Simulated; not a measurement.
## Molecular dynamics of CH7B (part 1 of 3)

The run: molecular dynamics of CH7B. Method and program: RKS PBE0-D4/def2-SVP.

It belongs to a series of runs on one base structure; here: dynamics from the highest image of the converged band. Figures and captions count atoms from 1; the log counts them from 0 in places.

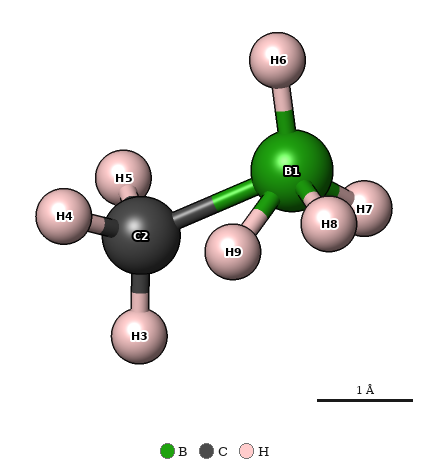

The input geometry (ball-and-stick view, seen at a tilt; atoms are numbered from 1 in the order of the input). Bond lengths as drawn: B–C 1.76 Å, B–H 1.21 to 1.28 Å and C–H 1.10 Å.

Results in brief:

```tsv
quantity	value
outcome	finished
mean temperature over the second half	557 K
trajectory	200 steps, 100 fs
ensemble	nve
temperature in the input	100.0 K
time step	0.5 fs
potential energy (last step)	−1822.2026 eV
mean-field energy (last step)	−1822.1604 eV
largest force (length of the vector) (last step)	0.604 eV/Å
hardware	1 thread of Arm Neoverse V1, 24 GiB of memory available, shared host
wall time	4.5 min
peak memory	0.1 GiB
```

Remarks:

So short a trajectory is not equilibrated.

Input:
```yaml
crystal:
  periodic: [false, false, false]
  atoms:
    - { symbol: B, position_ang: [-0.03569, -0.383459, 0.187484] }
    - { symbol: C, position_ang: [-0.011784, 0.046081, 1.897913] }
    - { symbol: H, position_ang: [-0.964145, -0.04993, 2.437884] }
    - { symbol: H, position_ang: [0.804957, -0.355698, 2.51551] }
    - { symbol: H, position_ang: [0.186002, 1.113953, 1.746721] }
    - { symbol: H, position_ang: [1.070451, -0.198913, -0.25426] }
    - { symbol: H, position_ang: [-1.04014, 0.085025, -0.286032] }
    - { symbol: H, position_ang: [-0.20779, -1.654097, 0.145163] }
    - { symbol: H, position_ang: [-0.152161, -1.174964, 1.16252] }
basis:
  gaussian: { orbitals: def2-SVP }
hamiltonian:
  xc: pbe0
  dispersion: d4
md:
  timestep: 0.5
  n_steps: 200
  ensemble: nve
  temperature: 100.0
  initial_velocities: maxwell_boltzmann
  seed: 3052
```

Command:
```bash
dft run input.yaml --threads 1 --pin off --max-ram 2048MiB --backend cpu --events-out ev --progress --plain --runs-dir out
```

Output:
```
Engine: dft, aarch64-unknown-linux-gnu
Functional definition: PBE0
  parameter a = 0.25
  parameter kappa = 0.804
  parameter beta = 0.06672455060314922
  exchange = (1 - a)*pbe_x(kappa = kappa, mu = beta*pi^2/3) + a*exact_x
  correlation = pbe_c(beta = beta)
711 factors; integrals over basis functions are off by at most 4.6e-4 eV
mean field evaluation 1: about -1817.9963 eV, gradient 3.7e1 eV
mean field evaluation 2: about -1817.3630 eV, gradient 4.0e1 eV
mean field evaluation 4: about -1821.7088 eV, gradient 9.0e-1 eV
mean field evaluation 8: about -1821.7108 eV, gradient 3.8e-3 eV
mean field -1821.71082889 eV, -66.9466381616 hartree, gradient 7.3e-5 eV, S^2 0.000000; 0 other end points of the search recorded, 0 dependent functions left out
the calculation of the forces begins
reference -1821.71085243 eV, -66.9466390267 hartree; 9, 9 occupied and 54, 54 virtual orbitals, 711 factors
md step     0: t =     0.00 fs  T =   100.0 K  F+E_penalty+E_count = -1821.78500128 eV  E_kin = 0.090482 eV  conserved = -1821.69451928 eV  (20 SCF iters)
these checks for a lower state are left out or cut short: starts, cluster_reference, orbital_swaps, neighbouring_geometries, increment
711 factors; integrals over basis functions are off by at most 4.7e-4 eV
mean field evaluation 16: about -1821.7088 eV, gradient 1.1e-5 eV
mean field -1821.70875904 eV, -66.9465620961 hartree, gradient 1.9e-5 eV, S^2 0.000000; 0 other end points of the search recorded, 0 dependent functions left out
the calculation of the forces begins
reference -1821.70878259 eV, -66.9465629617 hartree; 9, 9 occupied and 54, 54 virtual orbitals, 711 factors
md step     1: t =     0.50 fs  T =    97.7 K  F+E_penalty+E_count = -1821.78292696 eV  E_kin = 0.088430 eV  conserved = -1821.69449694 eV  (22 SCF iters)
[... from here on the SCF iterations and repeated set-up lines of each step are left out, up to the last step ...]
md step     2: t =     1.00 fs  T =    91.5 K  F+E_penalty+E_count = -1821.77718511 eV  E_kin = 0.082748 eV  conserved = -1821.69443736 eV  (23 SCF iters)
md step     3: t =     1.50 fs  T =    82.2 K  F+E_penalty+E_count = -1821.76871209 eV  E_kin = 0.074358 eV  conserved = -1821.69435402 eV  (20 SCF iters)
md step     4: t =     2.00 fs  T =    71.3 K  F+E_penalty+E_count = -1821.75882096 eV  E_kin = 0.064556 eV  conserved = -1821.69426491 eV  (20 SCF iters)
md step     5: t =     2.50 fs  T =    60.5 K  F+E_penalty+E_count = -1821.74891843 eV  E_kin = 0.054730 eV  conserved = -1821.69418814 eV  (20 SCF iters)
md step     6: t =     3.00 fs  T =    50.9 K  F+E_penalty+E_count = -1821.74021976 eV  E_kin = 0.046082 eV  conserved = -1821.69413755 eV  (19 SCF iters)
md step     7: t =     3.50 fs  T =    43.6 K  F+E_penalty+E_count = -1821.73352950 eV  E_kin = 0.039410 eV  conserved = -1821.69411962 eV  (19 SCF iters)
md step     8: t =     4.00 fs  T =    38.7 K  F+E_penalty+E_count = -1821.72913691 eV  E_kin = 0.035004 eV  conserved = -1821.69413282 eV  (19 SCF iters)
md step     9: t =     4.50 fs  T =    36.1 K  F+E_penalty+E_count = -1821.72684039 eV  E_kin = 0.032672 eV  conserved = -1821.69416841 eV  (20 SCF iters)
md step    10: t =     5.00 fs  T =    35.2 K  F+E_penalty+E_count = -1821.72608248 eV  E_kin = 0.031869 eV  conserved = -1821.69421377 eV  (20 SCF iters)
md step    11: t =     5.50 fs  T =    35.2 K  F+E_penalty+E_count = -1821.72614899 eV  E_kin = 0.031893 eV  conserved = -1821.69425567 eV  (20 SCF iters)
md step    12: t =     6.00 fs  T =    35.5 K  F+E_penalty+E_count = -1821.72637926 eV  E_kin = 0.032096 eV  conserved = -1821.69428319 eV  (20 SCF iters)
md step    13: t =     6.50 fs  T =    35.4 K  F+E_penalty+E_count = -1821.72634091 eV  E_kin = 0.032051 eV  conserved = -1821.69428964 eV  (21 SCF iters)
md step    14: t =     7.00 fs  T =    35.0 K  F+E_penalty+E_count = -1821.72593697 eV  E_kin = 0.031663 eV  conserved = -1821.69427358 eV  (21 SCF iters)
md step    15: t =     7.50 fs  T =    34.5 K  F+E_penalty+E_count = -1821.72542853 eV  E_kin = 0.031189 eV  conserved = -1821.69423912 eV  (21 SCF iters)
md step    16: t =     8.00 fs  T =    34.5 K  F+E_penalty+E_count = -1821.72536912 eV  E_kin = 0.031174 eV  conserved = -1821.69419496 eV  (20 SCF iters)
md step    17: t =     8.50 fs  T =    35.7 K  F+E_penalty+E_count = -1821.72646304 eV  E_kin = 0.032310 eV  conserved = -1821.69415327 eV  (20 SCF iters)
md step    18: t =     9.00 fs  T =    39.0 K  F+E_penalty+E_count = -1821.72937361 eV  E_kin = 0.035247 eV  conserved = -1821.69412634 eV  (20 SCF iters)
md step    19: t =     9.50 fs  T =    44.7 K  F+E_penalty+E_count = -1821.73452827 eV  E_kin = 0.040405 eV  conserved = -1821.69412357 eV  (22 SCF iters)
md step    20: t =    10.00 fs  T =    52.9 K  F+E_penalty+E_count = -1821.74197230 eV  E_kin = 0.047824 eV  conserved = -1821.69414831 eV  (20 SCF iters)
md step    21: t =    10.50 fs  T =    63.1 K  F+E_penalty+E_count = -1821.75131756 eV  E_kin = 0.057121 eV  conserved = -1821.69419660 eV  (22 SCF iters)
md step    22: t =    11.00 fs  T =    74.7 K  F+E_penalty+E_count = -1821.76180575 eV  E_kin = 0.067548 eV  conserved = -1821.69425811 eV  (22 SCF iters)
md step    23: t =    11.50 fs  T =    86.4 K  F+E_penalty+E_count = -1821.77247102 eV  E_kin = 0.078152 eV  conserved = -1821.69431907 eV  (22 SCF iters)
md step    24: t =    12.00 fs  T =    97.2 K  F+E_penalty+E_count = -1821.78235760 eV  E_kin = 0.087992 eV  conserved = -1821.69436591 eV  (22 SCF iters)
md step    25: t =    12.50 fs  T =   106.5 K  F+E_penalty+E_count = -1821.79073431 eV  E_kin = 0.096346 eV  conserved = -1821.69438872 eV  (22 SCF iters)
md step    26: t =    13.00 fs  T =   113.7 K  F+E_penalty+E_count = -1821.79725246 eV  E_kin = 0.102869 eV  conserved = -1821.69438351 eV  (22 SCF iters)
md step    27: t =    13.50 fs  T =   119.0 K  F+E_penalty+E_count = -1821.80201101 eV  E_kin = 0.107658 eV  conserved = -1821.69435302 eV  (22 SCF iters)
md step    28: t =    14.00 fs  T =   122.9 K  F+E_penalty+E_count = -1821.80551524 eV  E_kin = 0.111209 eV  conserved = -1821.69430610 eV  (22 SCF iters)
md step    29: t =    14.50 fs  T =   126.3 K  F+E_penalty+E_count = -1821.80853998 eV  E_kin = 0.114284 eV  conserved = -1821.69425551 eV  (22 SCF iters)
md step    30: t =    15.00 fs  T =   130.1 K  F+E_penalty+E_count = -1821.81193091 eV  E_kin = 0.117716 eV  conserved = -1821.69421471 eV  (22 SCF iters)
md step    31: t =    15.50 fs  T =   135.1 K  F+E_penalty+E_count = -1821.81639547 eV  E_kin = 0.122201 eV  conserved = -1821.69419415 eV  (22 SCF iters)
md step    32: t =    16.00 fs  T =   141.6 K  F+E_penalty+E_count = -1821.82234016 eV  E_kin = 0.128142 eV  conserved = -1821.69419832 eV  (22 SCF iters)
md step    33: t =    16.50 fs  T =   149.8 K  F+E_penalty+E_count = -1821.82980001 eV  E_kin = 0.135576 eV  conserved = -1821.69422419 eV  (22 SCF iters)
md step    34: t =    17.00 fs  T =   159.4 K  F+E_penalty+E_count = -1821.83848025 eV  E_kin = 0.144218 eV  conserved = -1821.69426273 eV  (22 SCF iters)
md step    35: t =    17.50 fs  T =   169.8 K  F+E_penalty+E_count = -1821.84789425 eV  E_kin = 0.153593 eV  conserved = -1821.69430105 eV  (22 SCF iters)
md step    36: t =    18.00 fs  T =   180.4 K  F+E_penalty+E_count = -1821.85755757 eV  E_kin = 0.163231 eV  conserved = -1821.69432652 eV  (22 SCF iters)
md step    37: t =    18.50 fs  T =   191.0 K  F+E_penalty+E_count = -1821.86717947 eV  E_kin = 0.172849 eV  conserved = -1821.69433020 eV  (22 SCF iters)
md step    38: t =    19.00 fs  T =   201.7 K  F+E_penalty+E_count = -1821.87679568 eV  E_kin = 0.182486 eV  conserved = -1821.69430991 eV  (22 SCF iters)
md step    39: t =    19.50 fs  T =   212.8 K  F+E_penalty+E_count = -1821.88679808 eV  E_kin = 0.192527 eV  conserved = -1821.69427136 eV  (22 SCF iters)
md step    40: t =    20.00 fs  T =   225.0 K  F+E_penalty+E_count = -1821.89784289 eV  E_kin = 0.203616 eV  conserved = -1821.69422719 eV  (22 SCF iters)
md step    41: t =    20.50 fs  T =   239.2 K  F+E_penalty+E_count = -1821.91065406 eV  E_kin = 0.216460 eV  conserved = -1821.69419370 eV  (22 SCF iters)
md step    42: t =    21.00 fs  T =   256.0 K  F+E_penalty+E_count = -1821.92577535 eV  E_kin = 0.231590 eV  conserved = -1821.69418516 eV  (22 SCF iters, 3 dispersion substeps)
md step    43: t =    21.50 fs  T =   275.4 K  F+E_penalty+E_count = -1821.94335198 eV  E_kin = 0.249143 eV  conserved = -1821.69420911 eV  (22 SCF iters, 3 dispersion substeps)
md step    44: t =    22.00 fs  T =   297.0 K  F+E_penalty+E_count = -1821.96301650 eV  E_kin = 0.268753 eV  conserved = -1821.69426360 eV  (22 SCF iters, 3 dispersion substeps)
md step    45: t =    22.50 fs  T =   320.0 K  F+E_penalty+E_count = -1821.98391981 eV  E_kin = 0.289581 eV  conserved = -1821.69433840 eV  (22 SCF iters, 3 dispersion substeps)
md step    46: t =    23.00 fs  T =   343.1 K  F+E_penalty+E_count = -1822.00489297 eV  E_kin = 0.310475 eV  conserved = -1821.69441772 eV  (22 SCF iters, 3 dispersion substeps)
md step    47: t =    23.50 fs  T =   364.9 K  F+E_penalty+E_count = -1822.02468756 eV  E_kin = 0.330201 eV  conserved = -1821.69448618 eV  (22 SCF iters, 3 dispersion substeps)
md step    48: t =    24.00 fs  T =   384.3 K  F+E_penalty+E_count = -1822.04221933 eV  E_kin = 0.347688 eV  conserved = -1821.69453165 eV  (22 SCF iters, 3 dispersion substeps)
md step    49: t =    24.50 fs  T =   400.3 K  F+E_penalty+E_count = -1822.05676175 eV  E_kin = 0.362215 eV  conserved = -1821.69454715 eV  (22 SCF iters, 3 dispersion substeps)
md step    50: t =    25.00 fs  T =   412.8 K  F+E_penalty+E_count = -1822.06805979 eV  E_kin = 0.373529 eV  conserved = -1821.69453104 eV  (22 SCF iters, 3 dispersion substeps)
md step    51: t =    25.50 fs  T =   422.0 K  F+E_penalty+E_count = -1822.07635924 eV  E_kin = 0.381873 eV  conserved = -1821.69448646 eV  (22 SCF iters, 3 dispersion substeps)
md step    52: t =    26.00 fs  T =   428.7 K  F+E_penalty+E_count = -1822.08235730 eV  E_kin = 0.387936 eV  conserved = -1821.69442128 eV  (22 SCF iters, 3 dispersion substeps)
md step    53: t =    26.50 fs  T =   434.0 K  F+E_penalty+E_count = -1822.08708004 eV  E_kin = 0.392733 eV  conserved = -1821.69434721 eV  (22 SCF iters, 3 dispersion substeps)
md step    54: t =    27.00 fs  T =   439.2 K  F+E_penalty+E_count = -1822.09169858 eV  E_kin = 0.397420 eV  conserved = -1821.69427908 eV  (22 SCF iters, 3 dispersion substeps)
md step    55: t =    27.50 fs  T =   445.5 K  F+E_penalty+E_count = -1822.09730857 eV  E_kin = 0.403077 eV  conserved = -1821.69423191 eV  (22 SCF iters, 3 dispersion substeps)
md step    56: t =    28.00 fs  T =   453.7 K  F+E_penalty+E_count = -1822.10471776 eV  E_kin = 0.410500 eV  conserved = -1821.69421800 eV  (22 SCF iters, 3 dispersion substeps)
md step    57: t =    28.50 fs  T =   464.1 K  F+E_penalty+E_count = -1822.11421733 eV  E_kin = 0.419971 eV  conserved = -1821.69424587 eV  (22 SCF iters, 3 dispersion substeps)
md step    58: t =    29.00 fs  T =   476.3 K  F+E_penalty+E_count = -1822.12525290 eV  E_kin = 0.430942 eV  conserved = -1821.69431066 eV  (22 SCF iters, 3 dispersion substeps)
md step    59: t =    29.50 fs  T =   488.8 K  F+E_penalty+E_count = -1822.13663991 eV  E_kin = 0.442247 eV  conserved = -1821.69439314 eV  (22 SCF iters, 3 dispersion substeps)
md step    60: t =    30.00 fs  T =   500.3 K  F+E_penalty+E_count = -1822.14716904 eV  E_kin = 0.452694 eV  conserved = -1821.69447462 eV  (22 SCF iters, 3 dispersion substeps)
md step    61: t =    30.50 fs  T =   509.7 K  F+E_penalty+E_count = -1822.15571511 eV  E_kin = 0.461183 eV  conserved = -1821.69453219 eV  (22 SCF iters, 3 dispersion substeps)
md step    62: t =    31.00 fs  T =   516.1 K  F+E_penalty+E_count = -1822.16148531 eV  E_kin = 0.466939 eV  conserved = -1821.69454610 eV  (21 SCF iters, 3 dispersion substeps)
md step    63: t =    31.50 fs  T =   519.3 K  F+E_penalty+E_count = -1822.16434147 eV  E_kin = 0.469833 eV  conserved = -1821.69450837 eV  (21 SCF iters, 3 dispersion substeps)
md step    64: t =    32.00 fs  T =   520.0 K  F+E_penalty+E_count = -1822.16492854 eV  E_kin = 0.470500 eV  conserved = -1821.69442853 eV  (21 SCF iters, 3 dispersion substeps)
md step    65: t =    32.50 fs  T =   519.6 K  F+E_penalty+E_count = -1822.16452213 eV  E_kin = 0.470189 eV  conserved = -1821.69433303 eV  (21 SCF iters, 3 dispersion substeps)
md step    66: t =    33.00 fs  T =   519.8 K  F+E_penalty+E_count = -1822.16461788 eV  E_kin = 0.470361 eV  conserved = -1821.69425649 eV  (21 SCF iters, 3 dispersion substeps)
md step    67: t =    33.50 fs  T =   521.8 K  F+E_penalty+E_count = -1822.16640246 eV  E_kin = 0.472176 eV  conserved = -1821.69422685 eV  (21 SCF iters, 3 dispersion substeps)
md step    68: t =    34.00 fs  T =   526.2 K  F+E_penalty+E_count = -1822.17032787 eV  E_kin = 0.476075 eV  conserved = -1821.69425281 eV  (21 SCF iters, 3 dispersion substeps)
md step    69: t =    34.50 fs  T =   532.3 K  F+E_penalty+E_count = -1822.17598005 eV  E_kin = 0.481660 eV  conserved = -1821.69432027 eV  (21 SCF iters, 3 dispersion substeps)
md step    70: t =    35.00 fs  T =   539.2 K  F+E_penalty+E_count = -1822.18229260 eV  E_kin = 0.487892 eV  conserved = -1821.69440046 eV  (21 SCF iters, 3 dispersion substeps)
md step    71: t =    35.50 fs  T =   545.4 K  F+E_penalty+E_count = -1822.18798634 eV  E_kin = 0.493522 eV  conserved = -1821.69446386 eV  (21 SCF iters, 3 dispersion substeps)
md step    72: t =    36.00 fs  T =   549.9 K  F+E_penalty+E_count = -1822.19202792 eV  E_kin = 0.497537 eV  conserved = -1821.69449140 eV  (21 SCF iters, 3 dispersion substeps)
md step    73: t =    36.50 fs  T =   552.0 K  F+E_penalty+E_count = -1822.19393491 eV  E_kin = 0.499456 eV  conserved = -1821.69447845 eV  (21 SCF iters, 3 dispersion substeps)
md step    74: t =    37.00 fs  T =   552.0 K  F+E_penalty+E_count = -1822.19386148 eV  E_kin = 0.499429 eV  conserved = -1821.69443199 eV  (21 SCF iters, 3 dispersion substeps)
md step    75: t =    37.50 fs  T =   550.5 K  F+E_penalty+E_count = -1822.19250042 eV  E_kin = 0.498135 eV  conserved = -1821.69436499 eV  (21 SCF iters, 3 dispersion substeps)
md step    76: t =    38.00 fs  T =   548.8 K  F+E_penalty+E_count = -1822.19088317 eV  E_kin = 0.496591 eV  conserved = -1821.69429195 eV  (21 SCF iters, 3 dispersion substeps)
md step    77: t =    38.50 fs  T =   548.1 K  F+E_penalty+E_count = -1822.19014860 eV  E_kin = 0.495922 eV  conserved = -1821.69422651 eV  (22 SCF iters, 3 dispersion substeps)
md step    78: t =    39.00 fs  T =   549.4 K  F+E_penalty+E_count = -1822.19131661 eV  E_kin = 0.497135 eV  conserved = -1821.69418187 eV  (22 SCF iters, 3 dispersion substeps)
md step    79: t =    39.50 fs  T =   553.6 K  F+E_penalty+E_count = -1822.19507376 eV  E_kin = 0.500904 eV  conserved = -1821.69417002 eV  (22 SCF iters, 3 dispersion substeps)
md step    80: t =    40.00 fs  T =   560.8 K  F+E_penalty+E_count = -1822.20158525 eV  E_kin = 0.507386 eV  conserved = -1821.69419909 eV  (22 SCF iters, 3 dispersion substeps)
md step    81: t =    40.50 fs  T =   570.4 K  F+E_penalty+E_count = -1822.21037437 eV  E_kin = 0.516105 eV  conserved = -1821.69426923 eV  (21 SCF iters, 3 dispersion substeps)
md step    82: t =    41.00 fs  T =   581.3 K  F+E_penalty+E_count = -1822.22033452 eV  E_kin = 0.525966 eV  conserved = -1821.69436826 eV  (22 SCF iters, 3 dispersion substeps)
md step    83: t =    41.50 fs  T =   591.8 K  F+E_penalty+E_count = -1822.22992989 eV  E_kin = 0.535458 eV  conserved = -1821.69447172 eV  (22 SCF iters, 3 dispersion substeps)
md step    84: t =    42.00 fs  T =   600.2 K  F+E_penalty+E_count = -1822.23758055 eV  E_kin = 0.543032 eV  conserved = -1821.69454861 eV  (22 SCF iters, 3 dispersion substeps)
md step    85: t =    42.50 fs  T =   605.2 K  F+E_penalty+E_count = -1822.24213828 eV  E_kin = 0.547566 eV  conserved = -1821.69457254 eV  (22 SCF iters, 3 dispersion substeps)
md step    86: t =    43.00 fs  T =   606.5 K  F+E_penalty+E_count = -1822.24328081 eV  E_kin = 0.548746 eV  conserved = -1821.69453450 eV  (22 SCF iters, 3 dispersion substeps)
md step    87: t =    43.50 fs  T =   604.7 K  F+E_penalty+E_count = -1822.24163578 eV  E_kin = 0.547186 eV  conserved = -1821.69445000 eV  (22 SCF iters, 3 dispersion substeps)
md step    88: t =    44.00 fs  T =   601.4 K  F+E_penalty+E_count = -1822.23853176 eV  E_kin = 0.544177 eV  conserved = -1821.69435504 eV  (22 SCF iters, 3 dispersion substeps)
md step    89: t =    44.50 fs  T =   598.1 K  F+E_penalty+E_count = -1822.23544505 eV  E_kin = 0.541155 eV  conserved = -1821.69428994 eV  (22 SCF iters, 3 dispersion substeps)
md step    90: t =    45.00 fs  T =   595.8 K  F+E_penalty+E_count = -1822.23338572 eV  E_kin = 0.539106 eV  conserved = -1821.69427948 eV  (22 SCF iters, 3 dispersion substeps)
md step    91: t =    45.50 fs  T =   594.8 K  F+E_penalty+E_count = -1822.23252068 eV  E_kin = 0.538199 eV  conserved = -1821.69432123 eV  (22 SCF iters, 3 dispersion substeps)
md step    92: t =    46.00 fs  T =   594.4 K  F+E_penalty+E_count = -1822.23220690 eV  E_kin = 0.537817 eV  conserved = -1821.69438945 eV  (22 SCF iters, 3 dispersion substeps)
md step    93: t =    46.50 fs  T =   593.4 K  F+E_penalty+E_count = -1822.23137999 eV  E_kin = 0.536930 eV  conserved = -1821.69445047 eV  (22 SCF iters, 3 dispersion substeps)
md step    94: t =    47.00 fs  T =   590.8 K  F+E_penalty+E_count = -1822.22907047 eV  E_kin = 0.534592 eV  conserved = -1821.69447877 eV  (22 SCF iters, 3 dispersion substeps)
md step    95: t =    47.50 fs  T =   586.1 K  F+E_penalty+E_count = -1822.22480612 eV  E_kin = 0.530341 eV  conserved = -1821.69446481 eV  (22 SCF iters, 3 dispersion substeps)
md step    96: t =    48.00 fs  T =   579.5 K  F+E_penalty+E_count = -1822.21877322 eV  E_kin = 0.524359 eV  conserved = -1821.69441431 eV  (22 SCF iters, 3 dispersion substeps)
md step    97: t =    48.50 fs  T =   571.8 K  F+E_penalty+E_count = -1822.21174211 eV  E_kin = 0.517400 eV  conserved = -1821.69434181 eV  (22 SCF iters, 3 dispersion substeps)
md step    98: t =    49.00 fs  T =   564.3 K  F+E_penalty+E_count = -1822.20484441 eV  E_kin = 0.510580 eV  conserved = -1821.69426486 eV  (22 SCF iters, 3 dispersion substeps)
md step    99: t =    49.50 fs  T =   558.2 K  F+E_penalty+E_count = -1822.19929796 eV  E_kin = 0.505099 eV  conserved = -1821.69419925 eV  (20 SCF iters, 3 dispersion substeps)
md step   100: t =    50.00 fs  T =   554.8 K  F+E_penalty+E_count = -1822.19615294 eV  E_kin = 0.501996 eV  conserved = -1821.69415661 eV  (20 SCF iters, 3 dispersion substeps)
md step   101: t =    50.50 fs  T =   554.8 K  F+E_penalty+E_count = -1822.19609924 eV  E_kin = 0.501955 eV  conserved = -1821.69414418 eV  (21 SCF iters, 3 dispersion substeps)
md step   102: t =    51.00 fs  T =   558.3 K  F+E_penalty+E_count = -1822.19934731 eV  E_kin = 0.505183 eV  conserved = -1821.69416470 eV  (20 SCF iters, 3 dispersion substeps)
```
